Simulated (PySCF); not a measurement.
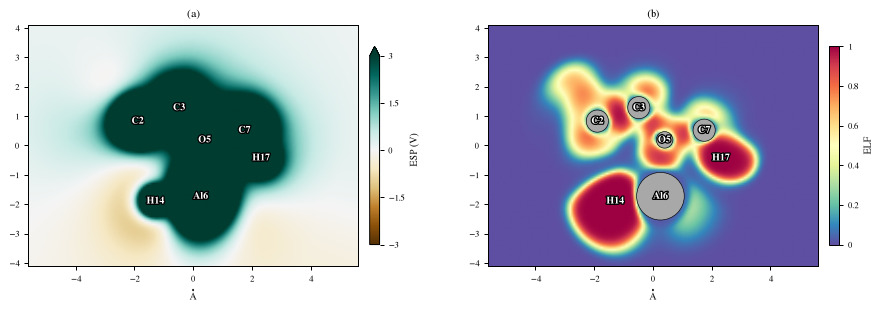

Figure. C4H9AlF2O. (a) molecular electrostatic potential; (b) electron localisation function on the plane of atoms O5, Al6 and H14. Grey discs cover the atomic cores in the ELF map.

Geometry: GFN2-xTB.

All numbers below come from wB97X-D/def2-SVPD, SCF density, gas phase (PySCF 2.14.0).

```xyz
17

C     2.5775   -0.5263    0.1634
C     1.7020    0.3214   -0.3424
C     0.5359    0.8400    0.4369
F     0.3431    2.1740    0.1697
O    -0.6405    0.1703    0.0615
Al   -1.1816   -1.0726   -1.3030
C    -1.7587    0.4818    0.8214
F    -1.5776    0.0401    2.0929
H     2.4948   -0.9011    1.1703
H     3.4021   -0.8917   -0.4223
H     1.7708    0.7056   -1.3489
H     0.6880    0.7593    1.5251
H    -2.2959   -0.1388   -1.9293
H     0.1731   -1.2701   -2.0517
H    -1.6944   -2.1829   -0.3079
H    -1.9402    1.5632    0.8710
H    -2.6055   -0.0601    0.3834
```

### What do the fields say about this system?

- Atoms in the plane: C, O, Al and H.
- C–O (1.39 Å): the ELF peaks at about 0.90 between the atoms: a shared but strongly polarised pair.
- Al–O (1.92 Å): the ELF peaks at about 0.90 in the valence shell of O, 0.6 Å from its nucleus, and is about 0.40 at the midpoint.
- C–H (1.10 Å): the ELF climbs to about 1 towards the hydrogen, as it does in any bond to H (an ordinary covalent bond to hydrogen).
- C–C (1.50 Å): the ELF peaks at about 1 between the atoms; localised, covalent bonding.
- Al–H (1.56 Å): the ELF climbs to about 1 towards the hydrogen.
- Outside the dense part of the molecule the potential is most negative (−1.0 V) near H14.

Cost: the TDDFT wB97X-D/def2-SVPD run behind this (17 atoms in its input) took 2.1 min of wall time on one thread of Arm Neoverse N1, with a peak memory of 1 GiB. The host was shared with other jobs, which can slow a run.
